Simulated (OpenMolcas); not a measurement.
# CH4FSi (SMILES C[SiH]F), step by step

We compute a series of 17 runs (ROHF/6-31G*, CASSCF(5,5)/6-31G*, CASPT2[IPEA 0](5,5)/6-31G*, CASPT2[IPEA 0.1](5,5)/6-31G*, RASPT2(5,5)/6-31G*, PC-NEVPT2(5,5)/6-31G*, DMRG(5,5)/6-31G*, MC-PDFT[tLSDA](5,5)/6-31G*, and more) of CH4FSi. 

The results are computed with OpenMolcas 26.06.

2 further runs of the same task are left out: 1 that didn't finish, 1 set aside as unsound or not needed.

## (1) The system as given

The species is CH4FSi (7 atoms), meant as a doublet with charge 0. SMILES: `C[SiH]F`. The shape is that of a PBE0-D4/def2-TZVP optimisation.

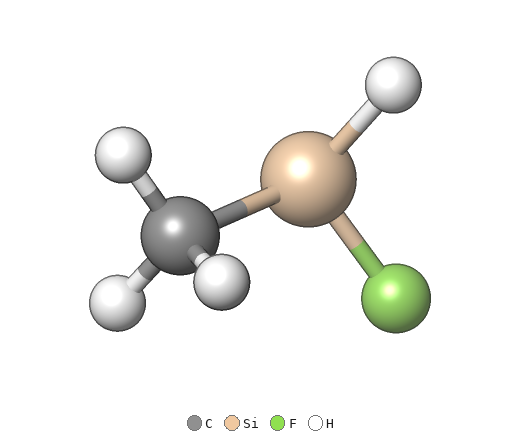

The structure, seen from a chosen angle (carbon grey, silicon light orange, fluorine green, hydrogen white).

## (2) The energy at ROHF/6-31G(d) (Cartesian functions, scramble 0.25) (run 1)

struct.xyz reads:

```xyz
7

C     -0.653500     0.389500    -0.298000
Si     0.917400    -0.594100    -0.104100
F      0.640700    -1.812800     0.909600
H     -1.444900    -0.207800    -0.754100
H     -0.470200     1.260900    -0.931700
H     -1.000700     0.738300     0.679600
H      2.011300     0.226000     0.498700
```

step1.input reads:

```
* CH4FSi Hartree-Fock
>>> EXPORT MOLCAS_PRINT=2
&GATEWAY
COORD
struct.xyz
BASIS
6-31G*
GROUP
NoSym
&SEWARD
&SCF
UHF
SPIN
2
SCRAMBLE
0.25
PRORBITALS
1 2
&RASSCF
FILEORB
$Project.UnaOrb
SPIN
2
NACTEL
1 0 0
INACTIVE
16
RAS2
1
OUTORBITALS
Canonical
ORBLISTING
Nothing
```

Run with:

```
export MOLCAS_MEM=1860
pymolcas step1.input > step1.log
```

The program printed, shortened:

```text
--- Start Module: gateway ---
[...]
--- Stop Module: gateway /rc=_RC_ALL_IS_WELL_ ---
[...]
      Basis functions           57
[...]
--- Start Module: scf ---
[...]
       Convergence after  14 Iterations
[...]
::    Total SCF energy                               -428.5730265899
[...]
      Total spin, S                                     0.5010914402
[...]
--- Stop Module: scf /rc=_RC_ALL_IS_WELL_ ---
[...]
--- Start Module: rasscf ---
[...]
      Number of active orbitals                  1
[...]
      Spin quantum number                      0.5
[...]
      Active orbitals                            1
[...]
      Number of CSFs                             1
[...]
      Number of root(s) required                 1
[...]
      Convergence after  7 iterations
[...]
      printout of CI-coefficients larger than  0.05 for root  1
      energy=    -428.572025
      conf/sym  1     Coeff  Weight
             1  u   1.00000 1.00000
      Natural orbitals and occupation numbers for root  1
      sym 1:   1.000000
      ************************************************************************************************************************
      *                                                    Final results                                                     *
[...]
::    RASSCF root number  1 Total energy:   -428.57202467
[...]
      Total electronic charge=   33.000000
      Total            charge=   -0.000000
[...]
      Dipole Moment (debye):
      Origin of the operator (angstrom)=    0.4616   -0.7040    0.1632
                   X= -3.7826E-01               Y=  1.4042E+00               Z= -1.2048E+00           Total=  1.8885E+00
      Quadrupole Moment (debye*angstrom):
[...]
--- Stop Module: rasscf /rc=_RC_ALL_IS_WELL_ ---
[...]
```

Wall time 5.4 s (1 thread of Intel Xeon Platinum 8259CL at 2.50GHz (Skylake/Cascade Lake), shared host); peak memory 0.39 GiB.

## (3) The excited states at CASSCF(5,5)/6-31G(d) (Cartesian functions, 6 states averaged) (run 2)

struct.xyz is that of step 2.

step2.inp reads:

```
* CH4FSi CASSCF
>>> EXPORT MOLCAS_PRINT=2

&GATEWAY
  Coord = struct.xyz
  Basis = 6-31G*
  Group = NoSym

&SEWARD

&RASSCF
  FileOrb = $CurrDir/step1.RasOrb
  Spin = 2
  Nactel = 5 0 0
  Inactive = 14
  Ras2 = 5
  CIRoot = 6 6 1
  OrbListing = Nothing
```

Run with:

```
export MOLCAS_MEM=1860
pymolcas step2.inp > step2.log
```

The program printed, shortened:

```text
--- Start Module: gateway ---
[...]
--- Stop Module: gateway /rc=_RC_ALL_IS_WELL_ ---
--- Start Module: seward ---
[...]
      Basis functions           57
[...]
--- Start Module: rasscf ---
[...]
      Number of active orbitals                  5
[...]
      Spin quantum number                      0.5
[...]
      Active orbitals                            5
[...]
      Number of CSFs                            75
[...]
      Number of root(s) required                 6
[...]
      Convergence after 25 iterations
[...]
      printout of CI-coefficients larger than  0.05 for root  1
      energy=    -428.568767
      conf/sym  11111     Coeff  Weight
             1  22u00  -0.99408 0.98820
             4  220u0   0.06383 0.00407
[...]
      Natural orbitals and occupation numbers for root  1
      sym 1:   1.995202   1.995857   1.000060   0.004170   0.004711
      Natural orbitals and occupation numbers for root  2
      sym 1:   1.976310   1.983939   0.030782   0.996751   0.012219
      Natural orbitals and occupation numbers for root  3
      sym 1:   1.975489   1.023772   1.939783   0.023622   0.037333
      Natural orbitals and occupation numbers for root  4
      sym 1:   1.984147   1.962762   0.052251   0.025274   0.975566
      Natural orbitals and occupation numbers for root  5
      sym 1:   1.155321   1.840492   1.818835   0.020154   0.165198
      Natural orbitals and occupation numbers for root  6
      sym 1:   1.987622   1.056241   0.965661   0.962716   0.027760
      ************************************************************************************************************************
      *                                                    Final results                                                     *
[...]
::    RASSCF root number  1 Total energy:   -428.56876739
::    RASSCF root number  2 Total energy:   -428.37409798
::    RASSCF root number  3 Total energy:   -428.35416272
::    RASSCF root number  4 Total energy:   -428.30589999
::    RASSCF root number  5 Total energy:   -428.24578219
::    RASSCF root number  6 Total energy:   -428.21422816
[...]
      Total electronic charge=   33.000000
      Total            charge=   -0.000000
[...]
      Dipole Moment (debye):
      Origin of the operator (angstrom)=    0.4616   -0.7040    0.1632
                   X= -2.1947E+00               Y=  3.5213E+00               Z= -2.9728E-01           Total=  4.1599E+00
      Quadrupole Moment (debye*angstrom):
[...]
```

It took 7.8 s on 1 thread of Intel Xeon Platinum 8259CL at 2.50GHz (Skylake/Cascade Lake), shared host; peak memory 0.39 GiB.

The roots found:

```
excited state  energy (eV)
            1        5.297
            2        5.840
            3        7.153
            4        8.789
            5        9.648
```

Runs 3 to 8 aren't shown in full; the table further down has their settings and results.

## (4) A single-point energy at DMRG(5,5)/6-31G(d) (Cartesian functions, bond dimension 128) (run 9)

struct.xyz is that of step 3.

step9.input reads:

```
* CH4FSi DMRG-SCF
&GATEWAY
Coord
struct.xyz
Basis
6-31G*
Group
NoSym
&SEWARD
&RASSCF
FileOrb
$CurrDir/step2.RasOrb
Spin
2
Nactel
5 0 0
Inactive
14
Ras2
5
OrbListing
Nothing
DMRG
RGInput
nsweeps = 4
max_bond_dimension = 128
EndRG
```

Run with:

```
export MOLCAS_MEM=1860
pymolcas step9.input > step9.log
```

The program printed, shortened:

```text
--- Start Module: gateway ---
[...]
--- Stop Module: gateway /rc=_RC_ALL_IS_WELL_ ---
--- Start Module: seward ---
[...]
      Basis functions           57
--- Stop Module: seward /rc=_RC_ALL_IS_WELL_ ---
[...]
--- Start Module: rasscf ---
[...]
      Number of active orbitals                  5
[...]
      Spin quantum number                      0.5
[...]
      Active orbitals                            5
[...]
      Jacobi-Davidson threshold                   0.100E-10
[...]
      Number of root(s) required                 1
[...]
      Convergence after 16 iterations
[...]
      Natural orbitals and occupation numbers for root  1
      sym 1:   1.986670   1.979310   1.000969   0.019701   0.013350
      ************************************************************************************************************************
      *                                                    Final results                                                     *
[...]
::    RASSCF root number  1 Total energy:   -428.59867597
[...]
      Total electronic charge=   33.000000
      Total            charge=   -0.000000
[...]
      Dipole Moment (debye):
      Origin of the operator (angstrom)=    0.4616   -0.7040    0.1632
                   X= -3.5939E-01               Y=  1.4822E+00               Z= -1.1685E+00           Total=  1.9213E+00
      Quadrupole Moment (debye*angstrom):
[...]
--- Stop Module: rasscf /rc=_RC_ALL_IS_WELL_ ---
[...]
```

Wall time 13 s (1 thread of Intel Xeon Platinum 8259CL at 2.50GHz (Skylake/Cascade Lake), shared host); peak memory 0.39 GiB.

Runs 10 to 16 aren't shown in full; the table further down has their settings and results.

[end of part 1 of 2]
